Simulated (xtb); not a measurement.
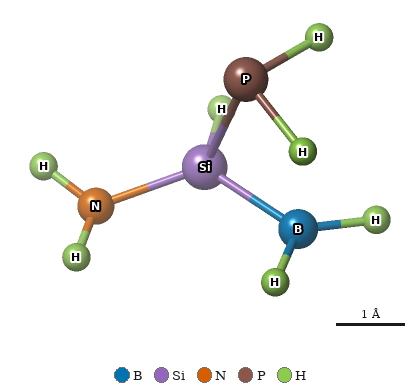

The input geometry (ball-and-stick view, seen at an oblique angle).

**Run report: BSiPNH₇, geometry relaxation (part 1 of 5)**

System: BSiPNH₇, SMILES B[SiH](N)P.
Method: GFN2-xTB, ALPB solvent aniline (xtb 6.7.1 later snapshot).

The geometry comes from this level: PBE0-D4/def2-TZVP.

**Log**
```
* xtb version 6.7.1
   ID    Z sym.   atoms
    1    5 B      1
    2   14 Si     2
    3    7 N      3
    4   15 P      4
    5    1 H      5-11

           -------------------------------------------------
          |                Calculation Setup                |
           -------------------------------------------------

          program call               : xtb struc.xyz -c 0 --alpb aniline --gfn2 -o vtight
          coordinate file            : struc.xyz
          omp threads                :                     1

molecular fragmentation (1/2 indicates fragments):
11111211112
# atoms in fragment 1/2:     9     2
 fragment masses (1/2) :       88.92        2.02
CMA distance (Bohr)    :   3.795
constraining FC (au)   :  0.0500

           -------------------------------------------------
          |                 G F N 2 - x T B                 |
           -------------------------------------------------

      * Hamiltonian:
        H0-scaling (s, p, d)           1.850000    2.230000    2.230000
        zeta-weighting                 0.500000
      * Dispersion:
        s8                             2.700000
        a1                             0.520000
        a2                             5.000000
        s9                             5.000000
      * Repulsion:
        kExp                           1.500000    1.000000
        rExp                           1.000000
      * Coulomb:
        alpha                          2.000000
        third order                    shell-resolved
        anisotropic                    true
        a3                             3.000000
        a5                             4.000000
        cn-shift                       1.200000
        cn-exp                         4.000000
        max-rad                        5.000000

      * Solvation model:               ALPB
        Solvent                        aniline
        Parameter file                 internal GFN2-xTB/ALPB
        Dielectric constant                6.8882E+00
        Reference state                gsolv [1 M gas/solution]
        Free energy shift                  2.9724E-03 Eh       1.8652E+00 kcal/mol
        Temperature                        2.9815E+02 K
        Density                            1.0200E+00 kg/L
        Solvent mass                       9.3130E+01 g/mol
        Interaction kernel             P16
        Born radius scaling (c1)           1.4855E+00
        Born radii integrator          GBOBC
        Born offset                        0.0000E+00 a0       0.0000E+00 AA
        H-bond correction              true
        Ion screening                  false
        Surface tension                    1.0000E-05 Eh       1.5569E+01 dyn/cm
        Grid points                               230 per atom

          ...................................................
          :                      SETUP                      :
          :.................................................:
          :  # basis functions                  35          :
          :  # atomic orbitals                  33          :
          :  # shells                           17          :
          :  # electrons                        24          :
          :  max. iterations                   250          :
          :  Hamiltonian                  GFN2-xTB          :
          :  restarted?                      false          :
          :  GBSA solvation                   true          :
          :  PC potential                    false          :
          :  electronic temp.          300.0000000     K    :
          :  accuracy                    1.0000000          :
          :  -> integral cutoff          0.2500000E+02      :
          :  -> integral neglect         0.1000000E-07      :
          :  -> SCF convergence          0.1000000E-05 Eh   :
          :  -> wf. convergence          0.1000000E-03 e    :
          :  Broyden damping             0.4000000          :
          :  net charge                          0          :
          :  unpaired electrons                  0          :
          ...................................................

 iter      E             dE          RMSdq      gap      omega  full diag
   1    -11.8748991 -0.118749E+02  0.941E+00    2.71       0.0  T
   2    -12.0108355 -0.135936E+00  0.592E+00    2.75       1.0  T
   3    -12.0261511 -0.153157E-01  0.357E+00    3.41       1.0  T
   4    -12.0406094 -0.144582E-01  0.196E+00    3.17       1.0  T
   5    -12.0635189 -0.229096E-01  0.880E-01    3.39       1.0  T
   6    -12.0641689 -0.649921E-03  0.773E-01    3.40       1.0  T
   7    -12.0647252 -0.556365E-03  0.401E-01    3.41       1.0  T
   8    -12.0647890 -0.637657E-04  0.174E-01    3.40       1.0  T
   9    -12.0648162 -0.272330E-04  0.447E-02    3.41       1.0  T
  10    -12.0648197 -0.351997E-05  0.222E-02    3.42       1.4  T
  11    -12.0648217 -0.191452E-05  0.936E-03    3.41       3.2  T
  12    -12.0648217 -0.912345E-07  0.396E-03    3.41       7.6  T
  13    -12.0648217  0.899753E-08  0.215E-03    3.41      14.0  T
  14    -12.0648218 -0.148243E-07  0.919E-04    3.41      32.8  T
  15    -12.0648218 -0.524999E-08  0.169E-04    3.41     178.4  T

   *** convergence criteria satisfied after 15 iterations ***

         #    Occupation            Energy/Eh            Energy/eV
      -------------------------------------------------------------
         1        2.0000           -0.7337300             -19.9658
       ...           ...                  ...                  ...
         6        2.0000           -0.4645205             -12.6402
         7        2.0000           -0.4530950             -12.3293
         8        2.0000           -0.4333619             -11.7924
         9        2.0000           -0.4277913             -11.6408
        10        2.0000           -0.4088608             -11.1257
        11        2.0000           -0.3924533             -10.6792
        12        2.0000           -0.3486597              -9.4875 (HOMO)
        13                         -0.2232245              -6.0742 (LUMO)
        14                         -0.1992741              -5.4225
        15                         -0.1922834              -5.2323
        16                         -0.1576312              -4.2894
        17                         -0.1358742              -3.6973
       ...                                ...                  ...
        33                          0.9413025              25.6141
      -------------------------------------------------------------
                  HL-Gap            0.1254352 Eh            3.4133 eV
             Fermi-level           -0.2859421 Eh           -7.7809 eV

 SCC (total)                   0 d,  0 h,  0 min,  0.007 sec
 SCC setup                      ...        0 min,  0.000 sec (  3.428%)
 Dispersion                     ...        0 min,  0.000 sec (  0.648%)
 classical contributions        ...        0 min,  0.000 sec (  0.128%)
 integral evaluation            ...        0 min,  0.001 sec ( 12.171%)
 iterations                     ...        0 min,  0.004 sec ( 61.097%)
 molecular gradient             ...        0 min,  0.001 sec ( 21.301%)
 printout                       ...        0 min,  0.000 sec (  1.023%)

         :::::::::::::::::::::::::::::::::::::::::::::::::::::
         ::                     SUMMARY                     ::
         :::::::::::::::::::::::::::::::::::::::::::::::::::::
         :: total energy             -11.953198583909 Eh    ::
         :: w/o Gsasa/hb/shift       -11.945455556635 Eh    ::
         :: gradient norm              0.036159924433 Eh/a0 ::
         :: HOMO-LUMO gap              3.413265405784 eV    ::
         ::.................................................::
         :: SCC energy               -12.064812087302 Eh    ::
         :: -> isotropic ES            0.048653448036 Eh    ::
         :: -> anisotropic ES         -0.003618439808 Eh    ::
         :: -> anisotropic XC          0.002756958252 Eh    ::
         :: -> dispersion             -0.007103389210 Eh    ::
         :: -> Gsolv                  -0.011226441887 Eh    ::
         ::    -> Gelec               -0.003483414613 Eh    ::
         ::    -> Gsasa               -0.008966202484 Eh    ::
         ::    -> Ghb                 -0.001749243705 Eh    ::
         ::    -> Gshift               0.002972418914 Eh    ::
         :: repulsion energy           0.111613503392 Eh    ::
         :: add. restraining           0.000000000000 Eh    ::
         :: total charge               0.000000000000 e     ::
         :::::::::::::::::::::::::::::::::::::::::::::::::::::

      -----------------------------------------------------------
     |                   =====================                   |
     |                        A N C O P T                        |
     |                   =====================                   |
     |               Approximate Normal Coordinate               |
     |                Rational Function Optimizer                |
      -----------------------------------------------------------

          ...................................................
          :                      SETUP                      :
          :.................................................:
          :   optimization level         verytight          :
          :   max. optcycles                   220          :
          :   ANC micro-cycles                  20          :
          :   degrees of freedom                27          :
          :.................................................:
          :   RF solver                   davidson          :
          :   write xtbopt.log                true          :
          :   linear?                        false          :
          :   energy convergence         0.1000000E-06 Eh   :
          :   grad. convergence          0.2000000E-03 Eh/α :
          :   maximum RF displ.          1.0000000          :
          :   Hlow (freq-cutoff)         0.1000000E-01      :
          :   Hmax (freq-cutoff)         5.0000000          :
          :   S6 in model hess.         20.0000000          :
          ...................................................

generating ANC from exact Hessian ...
Using Lindh-Hessian (1995)
 Shifting diagonal of input Hessian by    9.2734227239374880E-003
 Lowest  eigenvalues of input Hessian
    0.000000    0.000000    0.000000    0.000000    0.000000    0.000000
    0.010000    0.011144    0.011925    0.013213    0.015455    0.016566
    0.017834    0.020006    0.028856    0.033315    0.038782    0.039986
 Highest eigenvalues
    0.602777    0.642359    0.787346    0.802049    1.432189    1.659430

........................................................................
.............................. CYCLE    1 ..............................
........................................................................

 iter      E             dE          RMSdq      gap      omega  full diag
   1    -12.0648218 -0.120648E+02  0.423E-05    3.41       0.0  T
   2    -12.0648218 -0.115641E-11  0.187E-05    3.41    1608.7  T
   3    -12.0648218  0.273559E-12  0.167E-05    3.41    1804.6  T
     SCC iter.                  ...        0 min,  0.001 sec
     gradient                   ...        0 min,  0.001 sec
 * total energy  :   -11.9531986 Eh     change       -0.7196910E-10 Eh
   gradient norm :     0.0361599 Eh/α   predicted     0.0000000E+00 (-100.00%)
   displ. norm   :     0.3710207 α      lambda       -0.7629171E-02
   maximum displ.:     0.1698990 α      in ANC's #7, #5, #12, ...

........................................................................
.............................. CYCLE    2 ..............................
........................................................................

 iter      E             dE          RMSdq      gap      omega  full diag
   1    -12.0711636 -0.120712E+02  0.893E-01    3.15       0.0  T
   2    -12.0713299 -0.166253E-03  0.532E-01    3.09       1.0  T
   3    -12.0711868  0.143078E-03  0.358E-01    3.15       1.0  T
   4    -12.0714123 -0.225458E-03  0.162E-01    3.10       1.0  T
   5    -12.0714046  0.765631E-05  0.953E-02    3.11       1.0  T
   6    -12.0714321 -0.274906E-04  0.476E-02    3.10       1.0  T
   7    -12.0714334 -0.130616E-05  0.158E-02    3.10       1.9  T
   8    -12.0714336 -0.173991E-06  0.538E-03    3.10       5.6  T
   9    -12.0714336 -0.717485E-08  0.281E-03    3.10      10.7  T
  10    -12.0714336 -0.355234E-08  0.959E-04    3.10      31.4  T
  11    -12.0714336 -0.485677E-09  0.417E-04    3.10      72.2  T
     SCC iter.                  ...        0 min,  0.003 sec
     gradient                   ...        0 min,  0.001 sec
 * total energy  :   -11.9575286 Eh     change       -0.4330047E-02 Eh
   gradient norm :     0.0184097 Eh/α   predicted    -0.4339692E-02 (   0.22%)
   displ. norm   :     0.2235599 α      lambda       -0.2178918E-02
   maximum displ.:     0.1081757 α      in ANC's #10, #15, #2, ...

........................................................................
.............................. CYCLE    3 ..............................
........................................................................

 iter      E             dE          RMSdq      gap      omega  full diag
   1    -12.0766486 -0.120766E+02  0.618E-01    3.04       0.0  T
   2    -12.0767168 -0.681580E-04  0.347E-01    3.00       1.0  T
   3    -12.0766261  0.906223E-04  0.218E-01    3.04       1.0  T
   4    -12.0767510 -0.124887E-03  0.811E-02    3.00       1.0  T
   5    -12.0767506  0.422261E-06  0.530E-02    3.01       1.0  T
   6    -12.0767542 -0.355246E-05  0.276E-02    3.01       1.1  T
   7    -12.0767551 -0.958576E-06  0.683E-03    3.01       4.4  T
   8    -12.0767552 -0.285676E-07  0.270E-03    3.01      11.2  T
   9    -12.0767552 -0.325765E-08  0.118E-03    3.01      25.5  T
  10    -12.0767552 -0.799625E-09  0.289E-04    3.01     104.4  T
  11    -12.0767552 -0.499991E-10  0.165E-04    3.01     182.6  T
     SCC iter.                  ...        0 min,  0.003 sec
     gradient                   ...        0 min,  0.001 sec
 * total energy  :   -11.9587732 Eh     change       -0.1244587E-02 Eh
   gradient norm :     0.0083729 Eh/α   predicted    -0.1143910E-02 (  -8.09%)
   displ. norm   :     0.2422958 α      lambda       -0.1317194E-02
   maximum displ.:     0.1189819 α      in ANC's #15, #9, #6, ...

........................................................................
.............................. CYCLE    4 ..............................
........................................................................

 iter      E             dE          RMSdq      gap      omega  full diag
   1    -12.0808234 -0.120808E+02  0.551E-01    2.93       0.0  T
   2    -12.0808426 -0.192470E-04  0.332E-01    2.90       1.0  T
   3    -12.0807783  0.643128E-04  0.148E-01    2.94       1.0  T
   4    -12.0808547 -0.764262E-04  0.588E-02    2.91       1.0  T
   5    -12.0808564 -0.170170E-05  0.320E-02    2.91       1.0  T
   6    -12.0808576 -0.119644E-05  0.153E-02    2.91       2.0  T
   7    -12.0808578 -0.191849E-06  0.699E-03    2.91       4.3  T
   8    -12.0808578 -0.405435E-07  0.310E-03    2.91       9.7  T
   9    -12.0808579 -0.779528E-08  0.897E-04    2.91      33.6  T
  10    -12.0808579 -0.494364E-09  0.290E-04    2.91     103.9  T
     SCC iter.                  ...        0 min,  0.003 sec
     gradient                   ...        0 min,  0.001 sec
 * total energy  :   -11.9595460 Eh     change       -0.7727824E-03 Eh
   gradient norm :     0.0110410 Eh/α   predicted    -0.6972628E-03 (  -9.77%)
   displ. norm   :     0.2194811 α      lambda       -0.1010351E-02
   maximum displ.:     0.1575353 α      in ANC's #15, #9, #7, ...
```

The xtb run behind this (11 atoms in its input) needed 0.14 s of wall time on one thread of Arm Neoverse V1. Command: `xtb struc.xyz -c 0 --alpb aniline --gfn2 -o vtight > struc.out 2> xtb.err`. The host was shared with other jobs.
